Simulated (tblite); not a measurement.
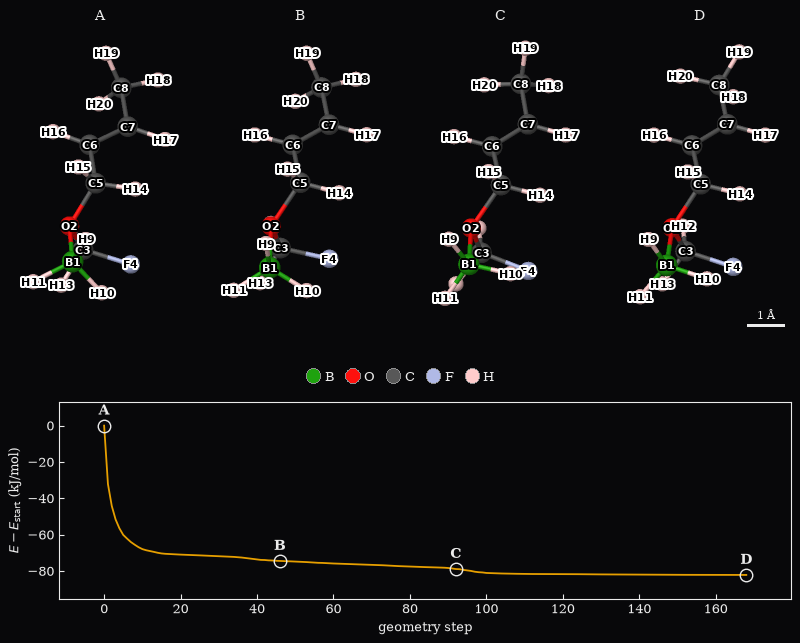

Frames of a relaxation of C5H12BFO, marked on the history of the run. The picture is a ball-and-stick view, seen from a free direction.

Method: tblite 0.8.0, GFN2-xTB geometry optimisation, gas phase. 

> What happens along the run?

The atom that moves furthest after the best rigid fit is H20 (1.13 Å). By element the largest moves are H 1.13 Å, B 0.28 Å, C 0.15 Å, F 0.10 Å, O 0.10 Å. Near-neighbour distances that change, for instance: B1–O2 1.458 → 1.688 Å, O2–C5 1.390 → 1.441 Å, C3–H13 1.136 → 1.094 Å, B1–H11 1.212 → 1.185 Å. Among the angles between lasting bonds that change: O2–B1–H11 111.1° → 102.7°, H12–C3–H13 104.2° → 112.2°, F4–C3–H12 114.1° → 106.1°. Among other motions, groups turn about C7–C8 by about 60°, B1–O2 by about 40°. Over 168 geometry steps the energy falls by 82.1 kJ/mol. Cost: 1.6 s on 1 thread of Intel(R) Xeon(R) Processor (shared host). From step 0 to 46: H9 moves most (0.58 Å), energy −74.4 kJ/mol. From step 46 to 92: H20 moves most (0.65 Å), energy −4.43 kJ/mol. From step 92 to 168: H18 moves most (0.55 Å), energy −3.25 kJ/mol.

| step | E − E(0), kJ/mol |
| --- | --- |
| 0 | 0.00 |
| 1 | -32.15 |
| 2 | -44.16 |
| 3 | -51.60 |
| 4 | -56.50 |
| 5 | -60.10 |
| 6 | -62.13 |
| 7 | -64.03 |
| 8 | -65.50 |
| 9 | -66.85 |
| 10 | -67.91 |
| 18 | -70.73 |
| 27 | -71.54 |
| 35 | -72.35 |
| 43 | -74.10 |
| 52 | -74.95 |
| 60 | -75.83 |
| 68 | -76.44 |
| 77 | -77.27 |
| 85 | -77.86 |
| 93 | -78.96 |
| 101 | -81.12 |
| 110 | -81.57 |
| 118 | -81.68 |
| 126 | -81.74 |
| 135 | -81.89 |
| 143 | -82.01 |
| 151 | -82.07 |
| 160 | -82.10 |
| 168 | -82.13 |
